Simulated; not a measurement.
# Liquid Zn₃₈Se₂₃S₁₅ at 1870 K: density of states

Liquid Zn₃₈Se₂₃S₁₅ at 1870 K. The cell, 76 atoms, is a snapshot of molecular dynamics with a classical force field. Computed with PBE (a plane-wave cutoff of 420 eV and the Γ point alone). The curves show what each element contributes.

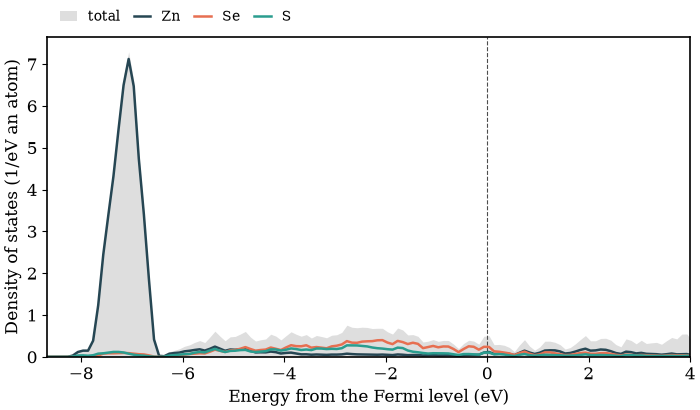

There is no gap: within half an eV of the Fermi level the cell has 0.34 states per eV and atom on average, mostly Se p (about 55 %), then Zn s (20 %) and S p (20 %). A single cell of this size is one sample of the disorder.

Cost of the run (SCF and DOS, PBE, Zn38Se23S15, 76 atoms, k-mesh 1×1×1, cutoff 420 eV): 63 s of wall time on 4 threads of Arm Neoverse V1, shared host.
